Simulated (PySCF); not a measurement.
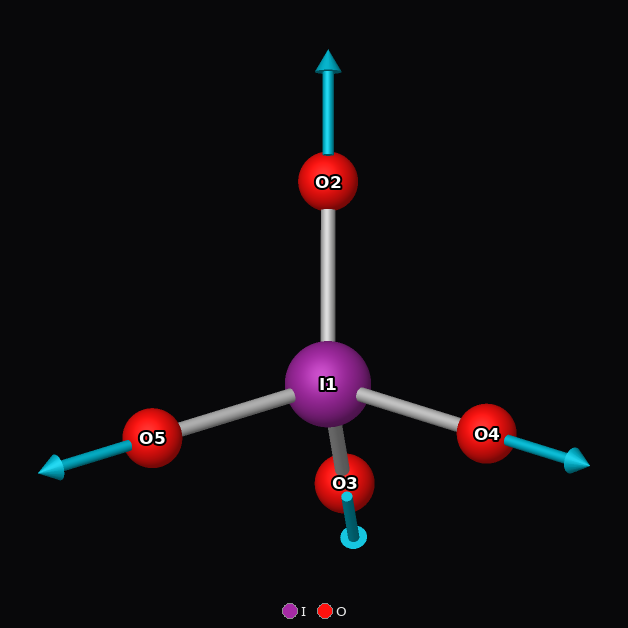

The arrows show one normal mode. Charge −1, singlet. Harmonic vibrations computed with RKS-based PBE0, I def2-SVPD with ECP28, O def2-SVPD; scalar-relativistic core potentials; density fitting (PySCF 2.14.0) at a stationary point of the same level.

Q: Describe the motion.

A: Mostly in-phase stretching of 4 I–O bonds.

Q: At what wavenumber does it lie?

A: 769 cm⁻¹, symmetry a1 in Td, infrared intensity 0.0 km/mol; it is mode 6 of 9 counted from the lowest.

Cost: the PySCF run behind this (5 atoms in its input) took 37 s of wall time on 4 threads of Intel Xeon Platinum 8259CL (Skylake/Cascade Lake). The host was shared with other jobs, which can slow a run.
